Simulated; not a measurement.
A series of calculations on CH₈GaP

Part 1: Relaxation

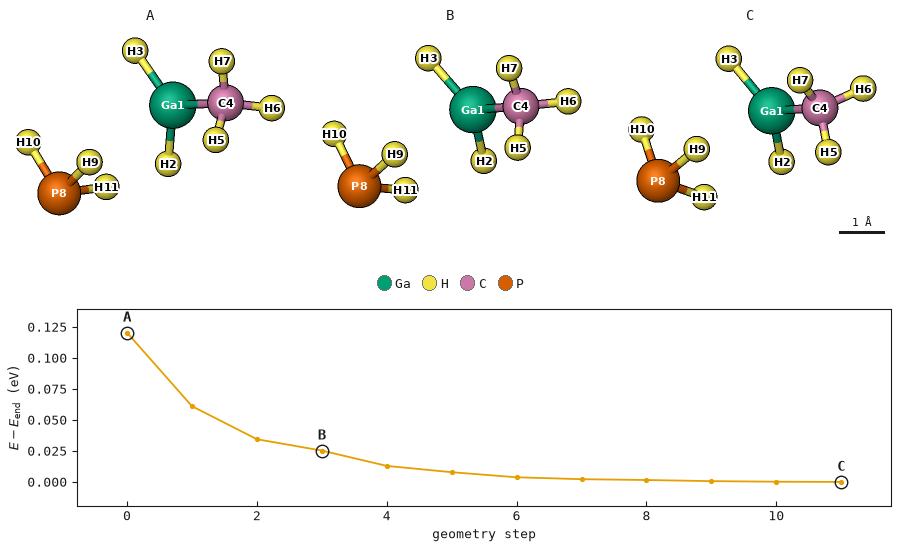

Frames of a relaxation of CH$_{8}$GaP, marked on the history of the run. Style: ball-and-stick. Shown from a free direction.

The run was meant to prepare an end point of a later path (reaction) calculation, from a guessed geometry; whether the relaxed structure still is that end point isn't judged here.

Theory: RKS PBE0-D4/def2-SVP.

Input file:
```yaml
crystal:
  periodic: [false, false, false]
  atoms:
    - { symbol: Ga, position_ang: [-0.022801, 0.19462, 0.016264] }
    - { symbol: H, position_ang: [-0.077981, 0.251341, 1.585108] }
    - { symbol: H, position_ang: [1.387931, 0.255548, -0.680655] }
    - { symbol: C, position_ang: [-1.708953, 0.063376, -0.993376] }
    - { symbol: H, position_ang: [-2.314337, -0.777226, -0.61806] }
    - { symbol: H, position_ang: [-2.307105, 0.978237, -0.845226] }
    - { symbol: H, position_ang: [-1.543592, -0.074016, -2.07194] }
    - { symbol: P, position_ang: [0.174744, -3.019538, 1.352888] }
    - { symbol: H, position_ang: [-0.567005, -2.980415, 0.129489] }
    - { symbol: H, position_ang: [1.437681, -2.883288, 0.698495] }
    - { symbol: H, position_ang: [0.029019, -1.617838, 1.599714] }
basis:
  gaussian: { orbitals: def2-SVP }
hamiltonian:
  xc: pbe0
  dispersion: d4
relax:
  f_tol: 0.03
  max_steps: 50
```

Run as
```bash
dft run input.yaml --threads 2 --pin off --max-ram 3072MiB --backend cpu --events-out ev --progress --plain --runs-dir out
```

### Describe the path.

The atom that moves furthest after the best rigid fit is H7 (0.69 Å). Largest moves by element: H 0.69 Å, P 0.35 Å, C 0.17 Å, Ga 0.15 Å. Some distances before and after: Ga1–P8 3.487 → 3.380 Å, Ga1–H2 1.571 → 1.578 Å. Over 11 geometry steps the energy falls by 0.120 eV. Largest force component: 0.36 eV/Å at the start, 0.012 eV/Å at the end. From step 0 to 3: H2 moves most (0.48 Å), energy −0.095 eV. From step 3 to 11: H7 moves most (0.37 Å), energy −0.025 eV.

```csv
step,"E − E(0), eV","largest force component, eV/Å"
0,0.0000,0.3619
1,-0.0593,0.1114
2,-0.0860,0.1502
3,-0.0951,0.4212
4,-0.1075,0.2097
5,-0.1126,0.1486
6,-0.1166,0.0529
7,-0.1182,0.0598
8,-0.1188,0.1253
9,-0.1198,0.0570
10,-0.1202,0.0105
11,-0.1204,0.0115
```

Part 2: Relaxation

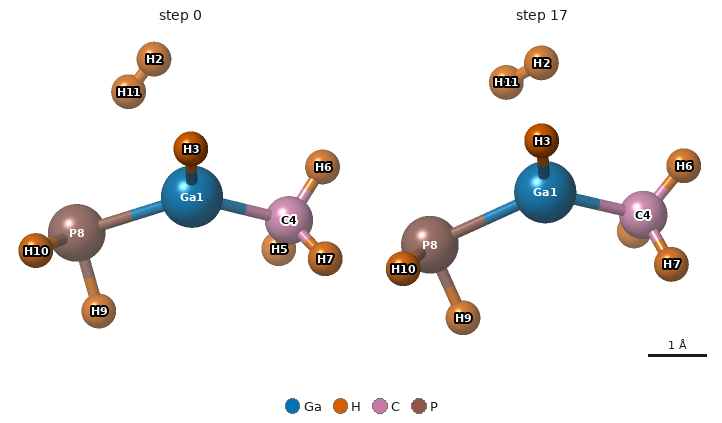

The structure of CH$_{8}$GaP before (left) and after (right) a relaxation, at one scale.

A ball-and-stick model, seen face on.

The run was meant to prepare an end point of a later path (reaction) calculation, from a guessed geometry; whether the relaxed structure still is that end point isn't judged here.

All numbers below come from RKS PBE0-D4/def2-SVP. Settings: no spin polarisation; force threshold 0.03 eV/Å; at most 50 steps.

> Describe what moved and what it gained.

Over 14 accepted moves (17 points after the start) the energy falls by 11.5 kJ/mol. Largest force component: 1.8 eV/Å at the start, 0.015 eV/Å at the end. The line search rejected the trial steps at points 3, 9, 16 of the run, counted from 0. The forces were under the threshold at step 10 (counted from 0), but the run went on from there. H2 moves most after the best rigid fit: 0.46 Å. Largest moves by element: H 0.46 Å, P 0.27 Å, Ga 0.16 Å, C 0.15 Å. Among the contacts that change: H2–H11 0.721 → 0.765 Å, Ga1–P8 2.299 → 2.331 Å. Bond angles that change, for instance: Ga1–P8–H10 97.8° → 94.7°. Among other motions, groups turn about Ga1–C4 by about 20°.

Limits of the set-up: the start holds two separate molecules, 2.5 Å apart at their closest, whose relative position is a soft coordinate.

Part 3: Path

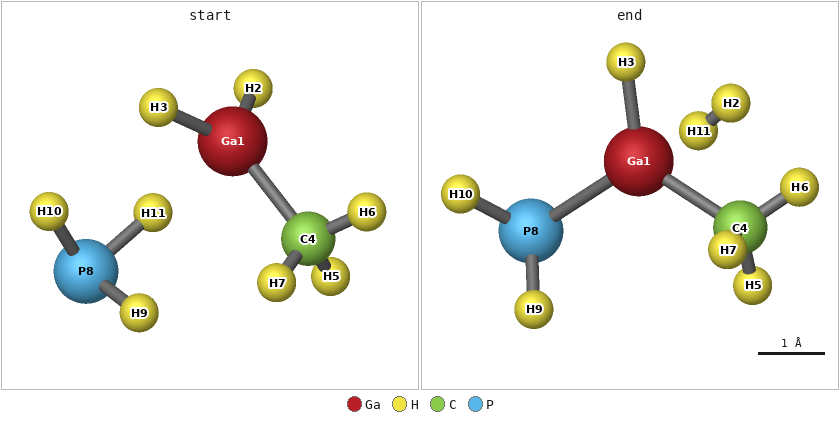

The two relaxed end points of a path for CH8GaP, made up at the start of CH$_{5}$Ga and PH3. A ball-and-stick model, seen at a tilt.

All numbers below come from an electronic-structure code, RKS PBE0-D4/def2-SVP.

Set-up: 9 movable images; climbing image; force threshold 0.05 eV/Å; iteration limit 55.

Start:
```xyz
11

Ga   -0.0188    0.1908    0.1648
H    -0.1013    0.6735    1.6654
H     1.3968    0.0927   -0.5201
C    -1.6716   -0.0606   -0.8775
H    -2.4813   -0.4865   -0.2661
H    -2.0175    0.9267   -1.2309
H    -1.5176   -0.6925   -1.7648
P     0.2142   -3.0736    1.0112
H    -0.5629   -2.7958   -0.1535
H     1.4099   -2.5206    0.4620
H    -0.1623   -1.8633    1.6824
```

End:
```xyz
11

Ga    0.0989   -0.7005   -0.1892
H    -0.3850    0.5926    1.9317
H     1.3698    0.2272   -0.2507
C    -1.6511   -0.1298   -0.8874
H    -2.4803   -0.6924   -0.4329
H    -1.8210    0.9473   -0.7367
H    -1.6758   -0.3181   -1.9744
P     0.3478   -2.8322    0.7199
H    -0.4921   -3.4697   -0.2436
H     1.5637   -3.1134    0.0267
H    -0.3874   -0.1201    2.2092
```

**Predict the minimum-energy path and its barrier.**

Forward barrier 89.4 kJ/mol, backward barrier 112.2 kJ/mol, with image 5 at the top; the reaction energy is −22.8 kJ/mol. Breaking: Ga1–H2 (1.58 → 1.73 at the top → 2.53 Å), P8–H11 (1.43 → 1.79 at the top → 3.18 Å). Forming: Ga1–P8 (3.38 → 2.67 at the top → 2.33 Å), H2–H11 (2.54 → 1.10 at the top → 0.76 Å). The band converged in 11 iterations. The largest component of the band force went from 5.7 to 0.044 eV/Å. The climbing image converged on the top of the path. Its vibrational analysis gives one imaginary mode (1135i cm⁻¹), as a transition state must have.

Energies of the converged images:

```json
{"image": "0", "path (Å)": "0.00", "E (kJ/mol)": "0.0"}
{"image": "1", "path (Å)": "0.30", "E (kJ/mol)": "0.5"}
{"image": "2", "path (Å)": "0.60", "E (kJ/mol)": "5.3"}
{"image": "3", "path (Å)": "0.89", "E (kJ/mol)": "21.9"}
{"image": "4", "path (Å)": "1.19", "E (kJ/mol)": "60.7"}
{"image": "5", "path (Å)": "1.49", "E (kJ/mol)": "89.4"}
{"image": "6", "path (Å)": "1.90", "E (kJ/mol)": "43.7"}
{"image": "7", "path (Å)": "2.31", "E (kJ/mol)": "-0.5"}
{"image": "8", "path (Å)": "2.72", "E (kJ/mol)": "-18.2"}
{"image": "9", "path (Å)": "3.14", "E (kJ/mol)": "-22.5"}
{"image": "10", "path (Å)": "3.55", "E (kJ/mol)": "-22.8"}
```

The geometry at the top of the path:

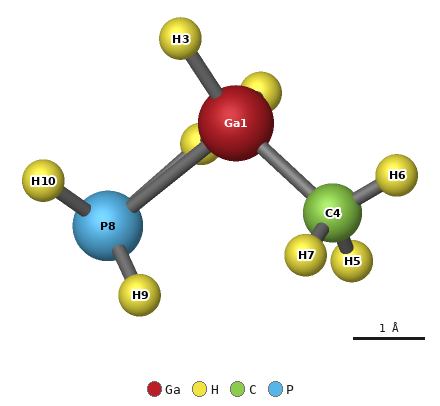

Limits of the set-up: the start holds two separate molecules, 2.5 Å apart at their closest, whose relative position is a soft coordinate.

Wall times: PBE0-D4/def2-SVP relaxation (2 runs, 11 atoms), 28 to 39 s each; PBE0-D4/def2-SVP vibrational analysis, 99 s; PBE0-D4/def2-SVP path search (11 atoms), 3.8 min. They ran on 2 threads of Arm Neoverse V2. This isn't a like-for-like benchmark. The hosts were shared, so the times are rough. The program was a development build.
